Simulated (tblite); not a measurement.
Geometry relaxation, with input and output: CH9NOSi3 (part 1 of 2)

The run: geometry relaxation of CH9NOSi3, multiplicity 3. Method and program: GFN2-xTB geometry optimisation, gas phase (tblite 0.8.0).

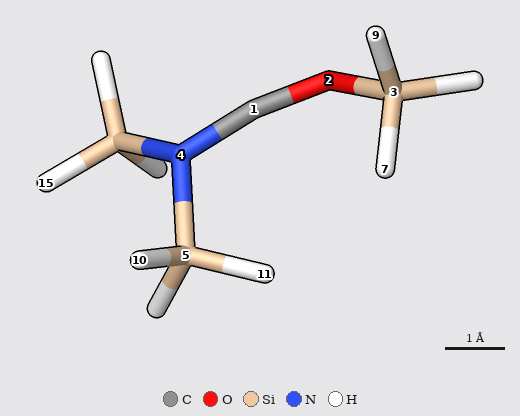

**Figure 1.** The starting structure (stick view, seen at a tilt; atoms are numbered from 1 in the order of the input). Bond lengths as drawn: C–N 1.46 Å, C–O 1.37 Å, H–Si 1.40 to 1.44 Å, N–Si 1.82 to 1.83 Å and O–Si 1.77 Å.

## Input
```
{"job": {"kind": "relax", "xc": "GFN2-xTB", "basis": "xTB"}, "charge": 0, "multiplicity": 3}
C      0.816388     1.353871    -0.657256
O      0.813216     1.576406    -2.009448
Si     0.892438     0.308938    -3.247531
N      0.615228     0.930784     0.722007
Si    -0.522861    -0.456444     1.000948
Si     0.502785     2.303506     1.932288
H      0.135901    -0.827840    -2.849820
H      0.395764     0.825783    -4.490984
H      2.256683    -0.110637    -3.430709
H      0.210709    -1.555218     1.534701
H     -1.108117    -0.840679    -0.221287
H     -1.534853    -0.090091     1.909592
H      1.641246     3.111461     1.849208
H     -0.649832     3.105476     1.664246
H      0.403620     1.780944     3.247125
```

The first line tells a small driver script what to run in tblite; the rest is the geometry in Å.

Launch command:
```bash
OMP_NUM_THREADS=1 python <driver script> task.json out
```

## Output
```
step      E/eV     max force
  0    -511.57857    3.221
  1    -512.05323    2.562
  2    -512.46482    2.024
  3    -512.58710    1.481
  4    -512.77854    1.342
  5    -512.85195    0.739
  6    -512.91869    0.707
  7    -512.97894    0.781
  8    -513.03615    0.744
  9    -513.09741    0.612
 10    -513.13010    0.458
 11    -513.14989    0.485
 12    -513.16965    0.296
 13    -513.18019    0.254
 14    -513.19009    0.287
 15    -513.20148    0.331
 16    -513.21293    0.380
 17    -513.22144    0.249
 18    -513.22694    0.223
 19    -513.23095    0.199
 20    -513.23486    0.185
 21    -513.23873    0.159
 22    -513.24249    0.206
 23    -513.24692    0.194
 24    -513.25197    0.192
 25    -513.25624    0.177
 26    -513.25911    0.128
 27    -513.26121    0.100
 28    -513.26347    0.129
 29    -513.26654    0.158
 30    -513.26990    0.167
 31    -513.27273    0.121
 32    -513.27477    0.113
 33    -513.27630    0.114
 34    -513.27775    0.107
 35    -513.27940    0.137
 36    -513.28170    0.138
 37    -513.28548    0.229
 38    -513.29105    0.329
 39    -513.29690    0.293
 40    -513.30130    0.116
 41    -513.30341    0.106
 42    -513.30503    0.135
 43    -513.30814    0.223
 44    -513.31334    0.277
 45    -513.31905    0.248
 46    -513.32475    0.211
 47    -513.32809    0.104
 48    -513.33065    0.098
 49    -513.33175    0.095
 50    -513.33507    0.139
 51    -513.33819    0.178
 52    -513.34149    0.160
 53    -513.34475    0.141
 54    -513.34833    0.155
 55    -513.35156    0.151
 56    -513.35352    0.079
 57    -513.35427    0.065
 58    -513.35502    0.074
 59    -513.35589    0.078
 60    -513.35857    0.080
 61    -513.35971    0.082
 62    -513.36039    0.062
 63    -513.36078    0.054
 64    -513.36138    0.087
 65    -513.36241    0.111
 66    -513.36397    0.098
 67    -513.36551    0.088
 68    -513.36663    0.075
 69    -513.36742    0.066
 70    -513.36816    0.065
 71    -513.36918    0.071
 72    -513.37055    0.088
 73    -513.37148    0.077
 74    -513.37295    0.105
 75    -513.37428    0.079
 76    -513.37771    0.084
 77    -513.37862    0.079
 78    -513.37996    0.059
 79    -513.38057    0.073
 80    -513.38155    0.073
 81    -513.38246    0.088
 82    -513.38351    0.065
 83    -513.38462    0.079
 84    -513.38580    0.073
 85    -513.38685    0.069
 86    -513.38781    0.076
 87    -513.38866    0.118
 88    -513.38974    0.113
 89    -513.39132    0.078
 90    -513.39268    0.085
 91    -513.39380    0.084
 92    -513.39506    0.138
 93    -513.39631    0.114
 94    -513.39771    0.113
 95    -513.39890    0.085
 96    -513.39964    0.074
 97    -513.40030    0.067
 98    -513.40093    0.082
 99    -513.40182    0.114
100    -513.40302    0.123
101    -513.40432    0.095
102    -513.40547    0.069
103    -513.40633    0.059
104    -513.40704    0.069
105    -513.40774    0.077
106    -513.40873    0.073
107    -513.41002    0.081
108    -513.41125    0.098
109    -513.41269    0.099
110    -513.41447    0.119
111    -513.41602    0.145
112    -513.41855    0.115
113    -513.42149    0.131
114    -513.42413    0.140
115    -513.42740    0.146
116    -513.43058    0.181
117    -513.43301    0.236
118    -513.43710    0.169
119    -513.43980    0.109
120    -513.44242    0.119
121    -513.44479    0.124
122    -513.44671    0.123
123    -513.44876    0.129
124    -513.45032    0.114
125    -513.45174    0.098
126    -513.45350    0.123
127    -513.45480    0.114
128    -513.45615    0.136
129    -513.45773    0.128
130    -513.46040    0.130
131    -513.46230    0.166
132    -513.46473    0.167
133    -513.46699    0.118
134    -513.46812    0.117
135    -513.46995    0.077
136    -513.47096    0.071
137    -513.47284    0.083
138    -513.47452    0.102
139    -513.47709    0.112
140    -513.47961    0.166
141    -513.48148    0.097
142    -513.48263    0.066
143    -513.48334    0.102
144    -513.48448    0.084
145    -513.48594    0.069
146    -513.48735    0.082
147    -513.48867    0.103
148    -513.49011    0.094
149    -513.49129    0.074
150    -513.49201    0.133
151    -513.49302    0.081
152    -513.49421    0.050
153    -513.49529    0.063
154    -513.49625    0.069
155    -513.49696    0.071
156    -513.49768    0.064
157    -513.49876    0.052
158    -513.49987    0.065
159    -513.50091    0.087
160    -513.50156    0.072
161    -513.50223    0.071
162    -513.50301    0.057
163    -513.50405    0.061
164    -513.50503    0.071
165    -513.50620    0.084
166    -513.50757    0.110
167    -513.50918    0.105
168    -513.51074    0.112
169    -513.51229    0.117
170    -513.51367    0.092
171    -513.51477    0.093
172    -513.51559    0.084
173    -513.51650    0.079
174    -513.51719    0.082
175    -513.51811    0.060
176    -513.51850    0.062
177    -513.51888    0.059
178    -513.51913    0.053
179    -513.51949    0.043
180    -513.51981    0.053
181    -513.52023    0.056
182    -513.52063    0.048
183    -513.52100    0.047
184    -513.52135    0.048
185    -513.52172    0.054
186    -513.52210    0.045
187    -513.52243    0.052
188    -513.52272    0.044
189    -513.52299    0.048
190    -513.52332    0.049
191    -513.52369    0.055
192    -513.52409    0.052
193    -513.52444    0.054
194    -513.52480    0.046
195    -513.52524    0.061
196    -513.52574    0.078
197    -513.52613    0.069
198    -513.52645    0.051
199    -513.52663    0.036
200    -513.52678    0.024
201    -513.52678    0.024
202    -513.52890    0.063
203    -513.52937    0.025
204    -513.52961    0.077
205    -513.53008    0.023
206    -513.53024    0.012
207    -513.53028    0.026
208    -513.53032    0.005
```

## Trajectory as extended XYZ (Å, eV, eV/Å), 27 frames, from step=0 to step=208
```
15
Properties=species:S:1:pos:R:3:forces:R:3 step=0 energy=-511.57857
C     0.8164    1.3539   -0.6573    0.6900   0.6840   1.3480
O     0.8132    1.5764   -2.0094   -0.6600  -2.4960   1.7220
Si    0.8924    0.3089   -3.2475    0.2370   1.3790   1.0230
N     0.6152    0.9308    0.7220   -0.7510   0.6890  -3.0560
Si   -0.5229   -0.4564    1.0009    1.2660   0.9570  -0.2040
Si    0.5028    2.3035    1.9323   -0.4620  -1.1600  -1.4230
H     0.1359   -0.8278   -2.8498   -0.5410  -0.5710   0.4170
H     0.3958    0.8258   -4.4910   -0.2140   0.5250  -0.1580
H     2.2567   -0.1106   -3.4307    0.5360  -0.0450   0.0920
H     0.2107   -1.5552    1.5347    0.6110  -0.5330   0.3190
H    -1.1081   -0.8407   -0.2213   -0.4560  -0.2340  -1.1410
H    -1.5349   -0.0901    1.9096   -0.8790   0.3570   0.7990
H     1.6412    3.1115    1.8492    1.3350   0.6930  -0.3100
H    -0.6498    3.1055    1.6642   -0.6580   0.3810  -0.1960
H     0.4036    1.7809    3.2471   -0.0550  -0.6270   0.7660
15
Properties=species:S:1:pos:R:3:forces:R:3 step=8 energy=-513.03615
C     0.9570    1.5274   -0.5557   -0.1410  -0.3190  -0.2770
O     0.6721    1.2442   -1.8048    0.0610  -0.1310  -0.3100
Si    0.9023    0.2768   -3.1435   -0.1100   0.3640   0.6370
N     0.4591    1.0438    0.6087   -0.3720  -0.6440   0.0070
Si   -0.5046   -0.4359    0.9248    0.2890   0.4080  -0.1480
Si    0.4970    2.2948    1.8296   -0.2210   0.1180  -0.0140
H     0.0870   -0.8722   -2.8123   -0.0930  -0.3160  -0.0380
H     0.3974    0.9836   -4.3268    0.0070   0.2240   0.3220
H     2.2958   -0.0736   -3.3872    0.1180  -0.0550   0.0570
H     0.2958   -1.5052    1.5307    0.1600   0.0250  -0.1030
H    -1.1223   -0.8507   -0.3224    0.0470  -0.0100  -0.1530
H    -1.5190   -0.0654    1.9132   -0.0040   0.0650  -0.0190
H     1.7108    3.0572    1.7504    0.4920   0.2230  -0.1560
H    -0.6783    3.1098    1.6127   -0.2280   0.3220  -0.0700
H     0.4183    1.6817    3.1358   -0.0050  -0.2750   0.2640
15
Properties=species:S:1:pos:R:3:forces:R:3 step=16 energy=-513.21293
C     0.9361    1.4574   -0.5326    0.0420  -0.0370  -0.1390
O     0.6283    1.2163   -1.7799    0.0210  -0.0910   0.1110
Si    0.8825    0.2245   -3.0686   -0.0750   0.2990   0.2220
N     0.3675    1.0577    0.6224   -0.1840  -0.1290   0.0250
Si   -0.5113   -0.4532    0.8908    0.1450   0.1540  -0.0740
Si    0.4759    2.3466    1.8166   -0.0520  -0.0260  -0.0690
H     0.0913   -0.9795   -2.8523   -0.0010  -0.0850  -0.0360
H     0.3968    1.1320   -4.0985   -0.0630   0.0030  -0.0920
H     2.2863   -0.0913   -3.3067    0.0740  -0.1050   0.0470
H     0.3976   -1.4692    1.4425   -0.0590  -0.0030  -0.0960
H    -1.0813   -0.8528   -0.3981    0.0550   0.0020   0.0970
H    -1.5105   -0.0473    1.8815    0.0090  -0.1310  -0.0430
H     1.7638    3.0245    1.6554   -0.0500  -0.0130   0.0010
H    -0.6802    3.2245    1.5877    0.1750   0.0240   0.0560
H     0.4257    1.6260    3.0928   -0.0360   0.1370  -0.0090
15
Properties=species:S:1:pos:R:3:forces:R:3 step=24 energy=-513.25197
C     0.9495    1.4161   -0.4998   -0.0010  -0.0090  -0.1230
O     0.6120    1.2114   -1.7472    0.0400  -0.0250   0.0100
Si    0.8642    0.2438   -3.0459   -0.0250   0.0980   0.1410
N     0.2996    1.0799    0.6321   -0.0290  -0.0660   0.0710
Si   -0.4956   -0.4734    0.8725    0.0450   0.0690  -0.0510
Si    0.4737    2.3724    1.8090   -0.0420   0.0530   0.0110
H     0.1193   -0.9973   -2.9021   -0.1690  -0.0880   0.0230
H     0.3653    1.1576   -4.0613   -0.0010   0.0040  -0.0920
H     2.2597   -0.1337   -3.2256    0.1550   0.0510  -0.0270
H     0.4256   -1.4952    1.3569    0.1070  -0.0900   0.0200
H    -1.0500   -0.8658   -0.4153   -0.0400  -0.0110  -0.1130
H    -1.5109   -0.1364    1.8548   -0.0920  -0.0320   0.1220
H     1.7770    3.0055    1.6186    0.0430  -0.0270   0.0260
H    -0.6136    3.3302    1.5997    0.0370   0.0110  -0.0260
H     0.3925    1.7011    3.1066   -0.0280   0.0620   0.0080
15
Properties=species:S:1:pos:R:3:forces:R:3 step=32 energy=-513.27477
C     0.9424    1.3910   -0.4695   -0.0330  -0.0070  -0.0680
O     0.6111    1.2010   -1.7224   -0.0070  -0.0420  -0.0050
Si    0.8548    0.2357   -3.0251   -0.0160   0.0740   0.0400
N     0.2677    1.0758    0.6581    0.0050   0.0070   0.0120
Si   -0.4921   -0.5020    0.8590    0.0450   0.0570   0.0040
Si    0.4706    2.4035    1.7979    0.0000   0.0110   0.0180
H     0.0528   -0.9861   -2.9150    0.0650   0.0540   0.0270
H     0.3712    1.1362   -4.0691    0.0270  -0.0040   0.0300
H     2.2737   -0.0952   -3.1844   -0.0700  -0.0310   0.0010
H     0.4700   -1.5175    1.2850    0.0680  -0.0350  -0.0020
H    -1.0395   -0.8597   -0.4479   -0.0420   0.0110  -0.0190
H    -1.5093   -0.2522    1.8693   -0.0270   0.0020   0.0530
H     1.8137    2.9629    1.6232   -0.0120  -0.0430   0.0160
H    -0.5588    3.4197    1.5681    0.0370  -0.0470  -0.0960
H     0.3400    1.8032    3.1259   -0.0400  -0.0060  -0.0090
15
Properties=species:S:1:pos:R:3:forces:R:3 step=40 energy=-513.30130
C     0.8943    1.3947   -0.4412    0.0020   0.0240   0.1130
O     0.5561    1.1922   -1.6855    0.0020   0.0690  -0.0670
Si    0.8384    0.2651   -2.9997   -0.0130  -0.0350  -0.0760
N     0.2515    1.0575    0.6969   -0.0060  -0.0060  -0.0410
Si   -0.4675   -0.5347    0.8739    0.0340  -0.0090  -0.0410
Si    0.4655    2.4177    1.7886    0.0300   0.0370  -0.0710
H     0.0298   -0.9454   -2.8733   -0.0120  -0.0120  -0.0310
H     0.4078    1.1664   -4.0682    0.0080  -0.0020   0.0980
H     2.2465   -0.1053   -3.1516   -0.0030   0.0010   0.0240
H     0.5798   -1.5184    1.1687   -0.0570  -0.0090   0.0150
H    -1.0688   -0.8056   -0.4326   -0.0550  -0.0740   0.0080
H    -1.4739   -0.3838    1.9199    0.1020   0.0040   0.0260
H     1.8637    2.8475    1.6694   -0.0240   0.0050   0.0780
H    -0.4588    3.4653    1.3519    0.0400  -0.0210   0.0330
H     0.2041    1.9030    3.1359   -0.0460   0.0290  -0.0670
15
Properties=species:S:1:pos:R:3:forces:R:3 step=48 energy=-513.33065
C     0.8613    1.4109   -0.4187    0.0480  -0.0540   0.0470
O     0.5350    1.2551   -1.6739    0.0370   0.0030  -0.0250
Si    0.8162    0.2888   -2.9650    0.0000  -0.0150  -0.0730
N     0.2159    1.0340    0.7020   -0.0280   0.0180  -0.0010
Si   -0.4392   -0.5874    0.8588    0.0660   0.0290   0.0200
Si    0.4732    2.4362    1.7375   -0.0330   0.0080  -0.0620
H    -0.0073   -0.9169   -2.8721   -0.0350   0.0450   0.0240
H     0.4274    1.2146   -4.0213   -0.0060  -0.0030   0.0000
H     2.2141   -0.1281   -3.0806    0.0190   0.0200   0.0220
H     0.6507   -1.5508    1.0482   -0.0270  -0.0040  -0.0480
H    -1.1529   -0.8342   -0.3977    0.0000  -0.0430   0.0310
H    -1.3332   -0.5330    2.0055    0.0170   0.0630   0.0540
H     1.9071    2.7380    1.8004   -0.0140  -0.0210  -0.0170
H    -0.3077    3.5228    1.1578    0.0000   0.0300  -0.0130
H     0.0077    2.0664    3.0722   -0.0440  -0.0770   0.0410
15
Properties=species:S:1:pos:R:3:forces:R:3 step=56 energy=-513.35352
C     0.9067    1.3838   -0.4235    0.0550  -0.0060   0.0400
O     0.5969    1.3072   -1.6923   -0.0060   0.0260   0.0170
Si    0.8150    0.3153   -2.9758    0.0180  -0.0140  -0.0070
N     0.2034    1.0260    0.6657    0.0120  -0.0200   0.0110
Si   -0.4161   -0.5975    0.8914    0.0020  -0.0730  -0.0320
Si    0.4379    2.4312    1.7009   -0.0350  -0.0120  -0.0110
H    -0.0639   -0.8458   -2.8379    0.0140   0.0080  -0.0220
H     0.4341    1.2398   -4.0357    0.0220  -0.0100  -0.0010
H     2.2101   -0.1250   -3.0548   -0.0470  -0.0220  -0.0480
H     0.6636   -1.5866    0.9681    0.0310   0.0450   0.0310
H    -1.2244   -0.9026   -0.2928   -0.0560   0.0380   0.0040
H    -1.1910   -0.4926    2.1188    0.0110   0.0020   0.0130
H     1.8712    2.6593    1.8885    0.0460   0.0150  -0.0190
H    -0.2350    3.5403    1.0354   -0.0210   0.0150   0.0380
H    -0.1401    2.0634    2.9971   -0.0440   0.0090  -0.0150
15
Properties=species:S:1:pos:R:3:forces:R:3 step=64 energy=-513.36138
C     0.9461    1.3540   -0.4133    0.0110   0.0040   0.0510
O     0.6329    1.3260   -1.6858    0.0180  -0.0050  -0.0210
Si    0.8127    0.3312   -2.9731    0.0380  -0.0310  -0.0720
N     0.2131    1.0090    0.6617    0.0290   0.0190  -0.0320
Si   -0.4106   -0.6117    0.8979    0.0070  -0.0150   0.0050
Si    0.4222    2.4252    1.6852   -0.0110   0.0270   0.0180
H    -0.0851   -0.8136   -2.8333   -0.0100  -0.0060  -0.0010
H     0.4511    1.2469   -4.0469   -0.0030   0.0290   0.0420
H     2.1949   -0.1411   -3.0816   -0.0330  -0.0210  -0.0120
H     0.6927   -1.5768    0.9528   -0.0370   0.0280  -0.0210
H    -1.2847   -0.9011   -0.2461    0.0210   0.0110   0.0380
H    -1.1279   -0.4873    2.1589   -0.0110  -0.0400   0.0050
H     1.8571    2.6348    1.9044   -0.0310   0.0100   0.0110
H    -0.2243    3.5501    1.0157   -0.0050  -0.0370   0.0120
H    -0.2218    2.0706    2.9564    0.0160   0.0260  -0.0220
15
Properties=species:S:1:pos:R:3:forces:R:3 step=72 energy=-513.37055
C     1.0244    1.2956   -0.3910   -0.0100  -0.0150   0.0160
O     0.7397    1.3294   -1.6710    0.0320  -0.0190  -0.0100
Si    0.8113    0.3477   -2.9789   -0.0030  -0.0230   0.0220
N     0.2233    0.9984    0.6513    0.0010  -0.0070   0.0440
Si   -0.3864   -0.6209    0.9277    0.0280  -0.0280  -0.0010
Si    0.3834    2.4365    1.6488   -0.0660  -0.0050   0.0080
H    -0.1560   -0.7407   -2.8320    0.0050   0.0240  -0.0150
H     0.4795    1.3276   -4.0019   -0.0020   0.0150  -0.0240
H     2.1534   -0.2164   -3.1349   -0.0230  -0.0140  -0.0230
H     0.7340   -1.5547    0.8359    0.0160  -0.0380  -0.0170
H    -1.3822   -0.8956   -0.1091   -0.0290   0.0030  -0.0600
H    -0.9786   -0.5763    2.2556   -0.0090   0.0210   0.0300
H     1.7970    2.5725    1.9936    0.0450   0.0670   0.0360
H    -0.1717    3.5587    0.9044   -0.0050   0.0150  -0.0350
H    -0.4029    2.1545    2.8547    0.0190   0.0040   0.0290
15
Properties=species:S:1:pos:R:3:forces:R:3 step=80 energy=-513.38155
C     1.0836    1.2443   -0.3570    0.0120   0.0120  -0.0010
O     0.8355    1.2652   -1.6428    0.0090  -0.0070  -0.0080
Si    0.8182    0.3398   -2.9883   -0.0190  -0.0230   0.0200
N     0.2515    0.9930    0.6749    0.0640  -0.0030   0.0340
Si   -0.3817   -0.6218    0.9366   -0.0090  -0.0130   0.0020
Si    0.3513    2.4504    1.6527   -0.0270  -0.0190   0.0440
H    -0.1991   -0.7038   -2.8610   -0.0080   0.0160   0.0020
H     0.5017    1.3740   -3.9638    0.0020   0.0200  -0.0140
H     2.1146   -0.2915   -3.2492   -0.0180   0.0150   0.0320
H     0.7363   -1.5540    0.7911   -0.0310  -0.0270   0.0050
H    -1.4041   -0.8519   -0.0907    0.0100  -0.0100  -0.0050
H    -0.9525   -0.5915    2.2779    0.0180  -0.0040  -0.0320
H     1.7485    2.6734    2.0264    0.0460   0.0230  -0.0290
H    -0.2298    3.5337    0.8705   -0.0160   0.0080  -0.0160
H    -0.4055    2.1570    2.8757   -0.0340   0.0120  -0.0340
```

The GFN2-xTB geometry optimisation behind this (15 atoms in its input) took 3.8 s of wall time on one thread of Arm Neoverse V2. The host was shared, so the time is rough.
